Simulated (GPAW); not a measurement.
## NbGe2N4 monolayer: simulated STM images

What would a tunnelling microscope show on NbGe2N4 monolayer?

Program: GPAW 26.7.0. Level of theory: GPAW, PAW setups; layer in a repeated cell with vacuum, relaxation of atoms and in-plane cell, in the first sound run; inputs show where later runs differ. Results are calculated unless marked as measured.

**1. The structure**

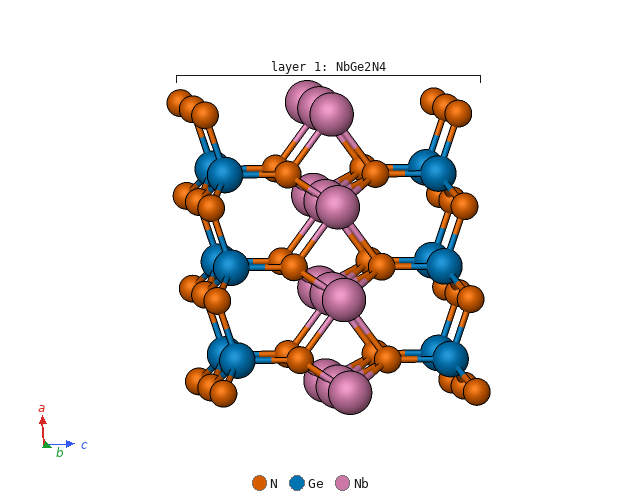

Start, viewed from the side, with the c axis across the page; nitrogen orange, germanium blue, niobium pink. 3×2×1 cells are drawn. Bonds to atoms that aren't drawn are left out. Some periodic images of atoms are drawn too.

The cell holds 7 atoms: 4 N, 2 Ge and 1 Nb. Its edges and angles: a = 3.020 Å, b = 3.020 Å, c = 25.426 Å, α = 90.0°, β = 90.0°, γ = 120.0°. Vacuum lies along c.

**2. Relaxing the atoms**

Forces are removed first; all later runs use this geometry.

Contents of run.py:

```python
import json
import numpy as np
from ase import Atoms
from ase.filters import FrechetCellFilter
from ase.optimize import BFGS
from gpaw import GPAW, PW

slab = Atoms(
    ['N', 'Ge', 'N', 'Nb', 'N', 'Ge', 'N'],
    positions=[
        [0.00000, 0.00000, 9.00000],
        [-0.00000, 1.74360, 9.58776],
        [-0.00000, 1.74360, 11.42776],
        [0.00000, 0.00000, 12.71284],
        [-0.00000, 1.74360, 13.99792],
        [-0.00000, 1.74360, 15.83792],
        [0.00000, 0.00000, 16.42568]],
    cell=[[3.02, 0.0, 0.0], [-1.51, 2.6154, 0.0], [0.0, 0.0, 25.4257]],
    pbc=[True, True, True],
    magmoms=[0.0, 0.0, 0.0, 1.0, 0.0, 0.0, 0.0])

slab.calc = GPAW(mode=PW(600), xc='PBE', kpts={'size': (12, 12, 1), 'gamma': True},
                 occupations={'name': 'fermi-dirac', 'width': 0.05}, nbands='200%',
                 convergence={'density': 1e-05}, maxiter=200,
                 symmetry={'tolerance': 1e-3}, txt='slab.txt')
result = {}
# The in-plane cell is free; stress needs a cell that repeats along all three vectors
path = []
opt = BFGS(FrechetCellFilter(slab, mask=[1, 1, 0, 0, 0, 1]), maxstep=0.2)
opt.attach(lambda: path.append((slab.get_potential_energy(), slab.positions.tolist(), slab.get_forces().tolist())))
result['relaxed'] = bool(opt.run(fmax=0.02, steps=45))
result['path'] = path
result['cell'] = slab.cell.tolist()
print('in-plane lattice', slab.cell.cellpar().round(4)[[0, 1, 5]])
energy = slab.get_potential_energy()
fermi = slab.calc.get_fermi_level()
v = slab.calc.get_electrostatic_potential().mean((0, 1)) - fermi
n = slab.calc.get_pseudo_density().mean((0, 1))
L = slab.cell[2, 2]
z = np.arange(len(v)) * L / len(v)
low, high = slab.positions[:, 2].min(), slab.positions[:, 2].max()
below, above = np.interp([low - 6.8, high + 6.8], z, v)
slopes = [np.interp(x, z, np.gradient(v, z)) for x in (low - 6.8, high + 6.8)]
eps = np.array([[slab.calc.get_eigenvalues(k, s) for k in range(len(slab.calc.get_ibz_k_points()))]
                for s in range(slab.calc.get_number_of_spins())]) - fermi
top, bottom = eps[eps < 0].max(), eps[eps > 0].min()
dipole = slab.get_dipole_moment()[2]
print(f'energy {energy:.4f} eV, Fermi level {fermi:.4f} eV, dipole {dipole:.5f} e A')
print(f'potential 6.8 A off the faces, from the Fermi level: lower {below:.4f} eV, upper {above:.4f} eV')
print(f'slope of the potential there: lower {slopes[0]:.5f}, upper {slopes[1]:.5f} eV/A')
print(f'nearest levels on the mesh: {top:.4f} and {bottom:.4f} eV')
print('magnetic moment', round(slab.get_magnetic_moment(), 3))
result.update(energy=energy, fermi=fermi, dipole=dipole, below=below, above=above, slopes=slopes, edges=[top, bottom],
              z=z.tolist(), v=v.tolist(), n=n.tolist(), positions=slab.positions.tolist(),
              forces=slab.get_forces(apply_constraint=False).tolist(), moments=slab.get_magnetic_moments().tolist())
json.dump(result, open('result.json', 'w'))
```

On the command line:

```console
> OMP_NUM_THREADS=1 OPENBLAS_NUM_THREADS=1 python run.py
```

Output:

```text
Step          Energy          fmax
BFGS:    0      -54.267563        2.040508
BFGS:    1      -54.379093        0.870625
BFGS:    2      -54.449492        0.324452
BFGS:    3      -54.463913        0.216401
BFGS:    4      -54.471992        0.148225
BFGS:    5      -54.479838        0.129189
BFGS:    6      -54.490247        0.123926
BFGS:    7      -54.496120        0.053079
BFGS:    8      -54.497627        0.017258
in-plane lattice [  3.0431   3.0431 120.    ]
energy -54.4896 eV, Fermi level 0.1564 eV, dipole 0.00118 e A
potential 6.8 A off the faces, from the Fermi level: lower 5.6903 eV, upper 5.6919 eV
slope of the potential there: lower -0.00081, upper 0.00010 eV/A
nearest levels on the mesh: -0.0621 and 0.0180 eV
magnetic moment 0.735
```

Wall time 17 min (1 thread of AMD EPYC 7R13 (Zen 3), shared host); peak memory 0.92 GiB.

Numbers from this step:

```yaml
dipole_along_the_normal: 0.001182 e·Å
levels_nearest_the_fermi_level_on_the_mesh: -0.06206, 0.01798 eV from the Fermi level
site_moments: 0.002883, 0.005351, -0.001679, 0.4671, -0.001679, 0.005351, 0.002883 μB
sum_of_the_site_moments: 0.4803 μB
```

The electrostatic potential energy of an electron (without an applied field's), less the Fermi level, planar mean oscillates, so the rows of the table below give means over windows of 1.15 Å about each position, cut where the curve ends. Its maxima inside the range that stand out by 2 % of the span (Å: eV): 10.8: 0.764, 11.9: -7.96, 13.5: -7.96, 14.7: 0.766. Its minima: 9.5: -22.5, 11.5: -11.6, 12.7: -25.2, 13.9: -11.6, 15.9: -22.5.

Table of electrostatic potential energy of an electron (without an applied field's), less the Fermi level, planar mean by z; means over each step:

```csv
z (Å),"electrostatic potential energy of an electron (without an applied field's), less the Fermi level, planar mean (eV)"
0.57,5.69
1.72,5.69
2.88,5.69
4.02,5.69
5.17,5.69
6.33,5.67
7.47,5.26
8.62,-7.32
9.77,-16.0
10.92,-2.80
12.07,-13.7
13.22,-15.2
14.37,-3.78
15.52,-14.0
16.67,-9.94
17.82,5.04
18.97,5.67
20.12,5.69
21.27,5.69
22.42,5.69
23.57,5.69
24.72,5.69
```

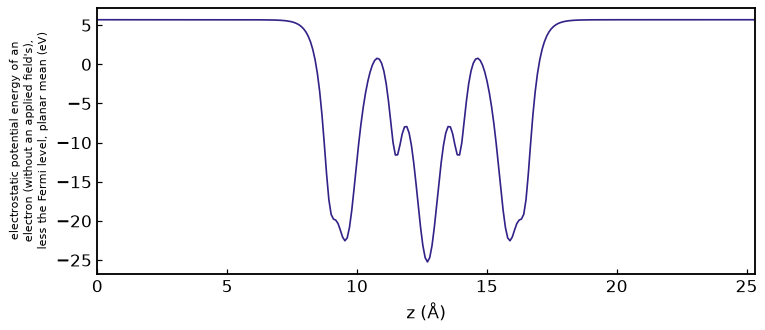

Electrostatic potential energy of an electron (without an applied field's), less the Fermi level, planar mean against z.

The pseudo valence density, planar mean oscillates, so the rows of the table below give means over windows of 2 Å about each position, cut where the curve ends. Its maxima inside the range that stand out by 2 % of the span (Å: e/Å³): 9.0: 0.842, 10.1: 0.313, 11.7: 0.730, 12.7: 1.50, 13.8: 0.730, 15.4: 0.313, 16.4: 0.842. Its minima: 9.7: 0.162, 10.6: 0.214, 12.0: 0.647, 13.4: 0.647, 14.8: 0.214, 15.7: 0.162.

Pseudo valence density, planar mean against z; means over each step:

| z (Å) | pseudo valence density, planar mean (e/Å³) |
| --- | --- |
| 4 | 0 |
| 6 | 4.9e-4 |
| 8 | 0.237 |
| 10 | 0.359 |
| 12 | 0.870 |
| 14 | 0.570 |
| 16 | 0.463 |
| 18 | 0.0564 |
| 20 | 7.7e-5 |

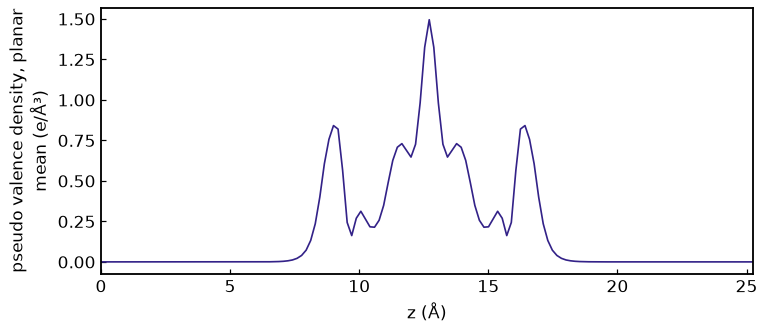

Pseudo valence density, planar mean, plotted against z.

Site moment by atom:

```csv
atom,site moment (μB)
N1,0.003
Ge2,0.005
N3,-0.002
Nb4,0.467
N5,-0.002
Ge6,0.005
N7,0.003
```

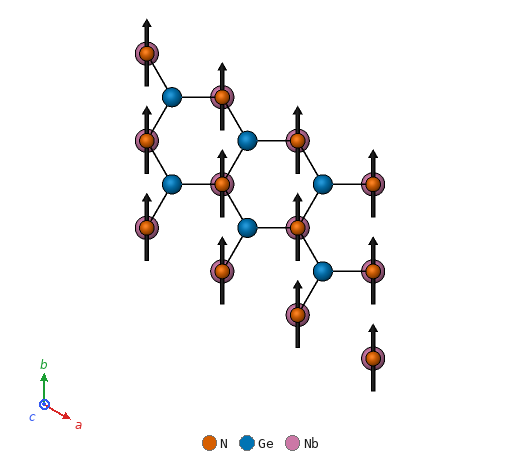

Site moment as arrows, the longest 0.467 μB. Up and down stand for the sign. Arrows give size and sign along the axis of quantisation, drawn up and down the page. Bonds to atoms that aren't drawn are left out. 3×2×1 cells are drawn. Some periodic images of atoms are drawn too.

The relaxation lowered the energy of the cell by 0.230 eV (energies extrapolated to zero smearing; the optimiser's log prints free energies). The largest force left on a free atom is 0.017 eV/Å.

**3. The slab's potential**

With the geometry fixed, the planar mean of the potential gives the vacuum level on each side.

This step: GPAW, PAW setups; slab in vacuum (GPAW 26.7.0).

The cell differs from the one that the last finished run ended in (c 25.426 → 25.515 Å).

Contents of run.py:

```python
import json
import numpy as np
from ase import Atoms
from ase.dft.stm import STM
from gpaw import GPAW, PW

slab = Atoms(
    ['N', 'Ge', 'N', 'Nb', 'N', 'Ge', 'N'],
    positions=[
        [0.00000, -0.00000, 9.00000],
        [0.00000, 1.75696, 9.64354],
        [0.00000, 1.75696, 11.53333],
        [0.00000, 0.00000, 12.75732],
        [0.00000, 1.75696, 13.98132],
        [0.00000, 1.75696, 15.87110],
        [0.00000, 0.00000, 16.51465]],
    cell=[[3.04315, 0.0, 0.0], [-1.52157, 2.63544, 0.0], [0.0, 0.0, 25.5146]],
    pbc=[True, True, False],
    magmoms=[0.0, 0.0, 0.0, 1.0, 0.0, 0.0, 0.0])

slab.calc = GPAW(mode=PW(500), xc='PBE', kpts={'size': (12, 12, 1), 'gamma': True},
                 occupations={'name': 'fermi-dirac', 'width': 0.05}, nbands='200%',
                 convergence={'density': 1e-05}, maxiter=200,
                 poissonsolver={'dipolelayer': 'xy'},
                 symmetry={'tolerance': 1e-3}, txt='slab.txt')
result = {}
energy = slab.get_potential_energy()
fermi = slab.calc.get_fermi_level()
v = slab.calc.get_electrostatic_potential().mean((0, 1)) - fermi
n = slab.calc.get_pseudo_density().mean((0, 1))
L = slab.cell[2, 2]
z = np.arange(len(v)) * L / len(v)
low, high = slab.positions[:, 2].min(), slab.positions[:, 2].max()
below, above = np.interp([low - 6.8, high + 6.8], z, v)
slopes = [np.interp(x, z, np.gradient(v, z)) for x in (low - 6.8, high + 6.8)]
eps = np.array([[slab.calc.get_eigenvalues(k, s) for k in range(len(slab.calc.get_ibz_k_points()))]
                for s in range(slab.calc.get_number_of_spins())]) - fermi
top, bottom = eps[eps < 0].max(), eps[eps > 0].min()
dipole = slab.get_dipole_moment()[2]
print(f'energy {energy:.4f} eV, Fermi level {fermi:.4f} eV, dipole {dipole:.5f} e A')
print(f'potential 6.8 A off the faces, from the Fermi level: lower {below:.4f} eV, upper {above:.4f} eV')
print(f'slope of the potential there: lower {slopes[0]:.5f}, upper {slopes[1]:.5f} eV/A')
print(f'nearest levels on the mesh: {top:.4f} and {bottom:.4f} eV')
print('magnetic moment', round(slab.get_magnetic_moment(), 3))
result.update(energy=energy, fermi=fermi, dipole=dipole, below=below, above=above, slopes=slopes, edges=[top, bottom],
              z=z.tolist(), v=v.tolist(), n=n.tolist(), positions=slab.positions.tolist(),
              forces=slab.get_forces(apply_constraint=False).tolist(), moments=slab.get_magnetic_moments().tolist())

# Images need the states of the whole zone, up to time reversal
slab.calc = slab.calc.fixed_density(symmetry={'point_group': False}, txt='states.txt', nbands='290%',
                                    convergence={'bands': 'CBM+1.3'})
stm = STM(slab)
result['stm'] = []
for bias in [-1.0, 1.0]:
    height = high + 3.0
    current = stm.get_averaged_current(bias, height)
    x, y, h = stm.scan(bias, current)
    i, f = divmod(height / L * stm.ldos.shape[2], 1)
    I = abs((1 - f) * stm.ldos[:, :, int(i)] + f * stm.ldos[:, :, int(i) + 1])
    print(f'bias {bias} V: mean current at 3.0 A {current:.4e}, corrugation {np.ptp(h):.4f} A')
    result['stm'].append(dict(bias=bias, current=current, h=(h - high).tolist(), I=I.tolist()))
json.dump(result, open('result.json', 'w'))
```

Output:

```text
energy -52.8305 eV, Fermi level 0.1585 eV, dipole 0.00252 e A
potential 6.8 A off the faces, from the Fermi level: lower 5.6795 eV, upper 5.6591 eV
slope of the potential there: lower -0.00085, upper 0.00085 eV/A
nearest levels on the mesh: -0.0540 and 0.0178 eV
magnetic moment 0.733
bias -1.0 V: mean current at 3.0 A 1.0099e-06, corrugation 0.4519 A
bias 1.0 V: mean current at 3.0 A 1.0054e-05, corrugation 0.1507 A
```

Elapsed: 6.2 min, on 1 thread; peak memory 1.3 GiB.

This step gave:

```
dipole along the normal                    : 0.002515 e·Å
levels nearest the Fermi level on the mesh : -0.05396, 0.01778 eV from the Fermi level
upper work function                        : 5.659 eV
lower work function                        : 5.679 eV
site moments                               : 0.002842, 0.005394, -0.001584, 0.4657, -0.001584, 0.005394, 0.002842 μB
corrugation -1                             : 0.4519 Å
corrugation 1                              : 0.1507 Å
sum of the site moments                    : 0.4790 μB
```

The electrostatic potential energy of an electron (without an applied field's), less the Fermi level, planar mean oscillates, so the rows of the table below give means over windows of 1.04 Å about each position, cut where the curve ends. Its maxima inside the range that stand out by 2 % of the span (Å: eV): 10.9: 0.747, 11.9: -7.90, 13.6: -7.90, 14.6: 0.738. Its minima: 9.5: -22.4, 11.5: -11.7, 12.8: -25.2, 14.0: -11.7, 16.0: -22.5.

Table of electrostatic potential energy of an electron (without an applied field's), less the Fermi level, planar mean by z; means over each step:

| z (Å) | electrostatic potential energy of an electron (without an applied field's), less the Fermi level, planar mean (eV) |
| --- | --- |
| 0.52 | 5.68 |
| 1.56 | 5.68 |
| 2.60 | 5.68 |
| 3.64 | 5.68 |
| 4.68 | 5.68 |
| 5.72 | 5.67 |
| 6.76 | 5.64 |
| 7.80 | 4.68 |
| 8.84 | -11.1 |
| 9.88 | -15.4 |
| 10.92 | -1.99 |
| 11.96 | -11.5 |
| 13.00 | -18.8 |
| 14.04 | -7.03 |
| 15.08 | -4.47 |
| 16.12 | -20.0 |
| 17.16 | -0.471 |
| 18.20 | 5.45 |
| 19.24 | 5.65 |
| 20.28 | 5.65 |
| 21.32 | 5.66 |
| 22.36 | 5.66 |
| 23.40 | 5.66 |
| 24.44 | 5.66 |

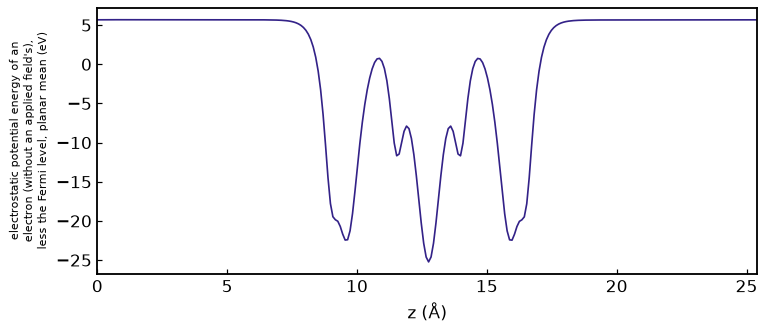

Electrostatic potential energy of an electron (without an applied field's), less the Fermi level, planar mean against z.

The pseudo valence density, planar mean oscillates, so the rows of the table below give means over windows of 2.5 Å about each position, cut where the curve ends. Its maxima inside the range that stand out by 2 % of the span (Å: e/Å³): 9.1: 0.845, 10.0: 0.307, 11.7: 0.728, 12.9: 1.44, 13.8: 0.728, 15.5: 0.307, 16.4: 0.845. Its minima: 9.6: 0.181, 10.6: 0.211, 12.1: 0.652, 13.4: 0.652, 14.9: 0.211, 15.9: 0.181.

Table of pseudo valence density, planar mean by z; means over each step:

| z (Å) | pseudo valence density, planar mean (e/Å³) |
| --- | --- |
| 5.0 | 3.1e-5 |
| 7.5 | 0.102 |
| 10.0 | 0.415 |
| 12.5 | 0.874 |
| 15.0 | 0.392 |
| 17.5 | 0.262 |
| 20.0 | 1.6e-4 |
| 22.5 | 0 |

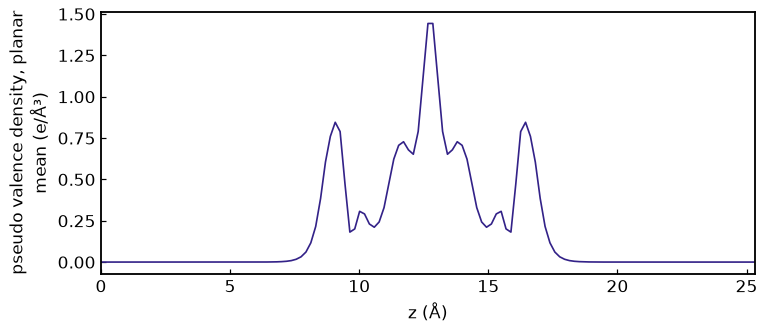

Pseudo valence density, planar mean, plotted against z.

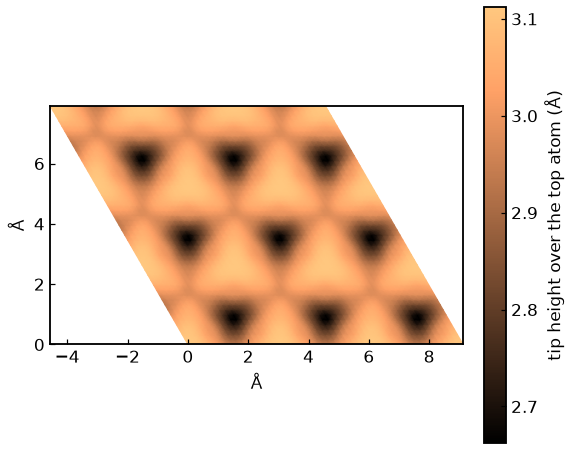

Tip height over the top atom over a1 and a2. Sample bias -1 V, constant current at the mean current 3.0 Å over the top atom. The cell is repeated, with its origin at the lower left corner.

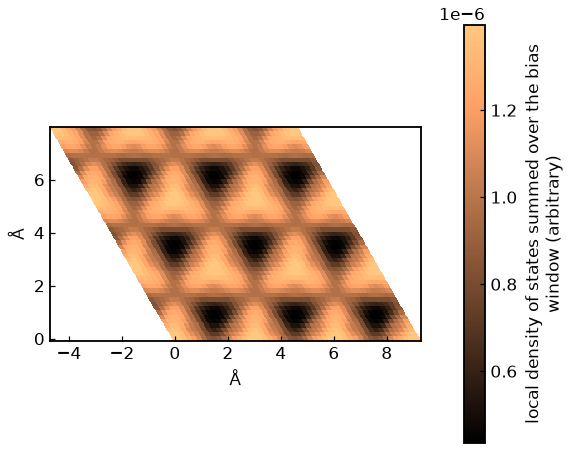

Local density of states summed over the bias window over a1 and a2. Sample bias -1 V, constant height 3.0 Å over the top atom. The cell is repeated, with its origin at the lower left corner.

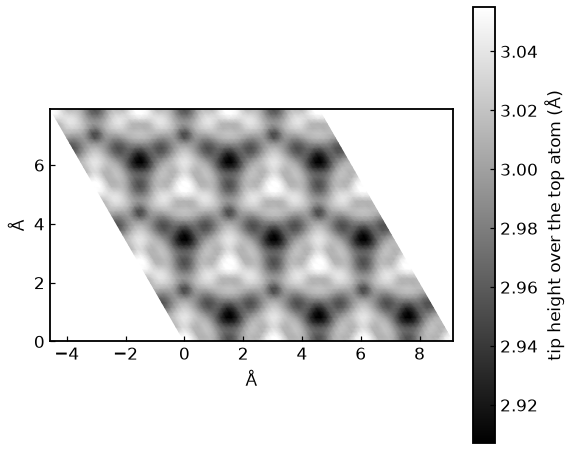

Tip height over the top atom over a1 and a2. Sample bias 1 V, constant current at the mean current 3.0 Å over the top atom. The cell is repeated, with its origin at the lower left corner.

(Continued in part 2 of 2.)

[Logs are printed without paths, hosts, clocks, repeated set-up lines and the standing remarks that a program may print on its own settings, such as how far it seeks lower states.]

[Hosts, paths, dates, database ids (printed as entryN), source tags and the programs' standing remarks are cut or masked in the printed files.]
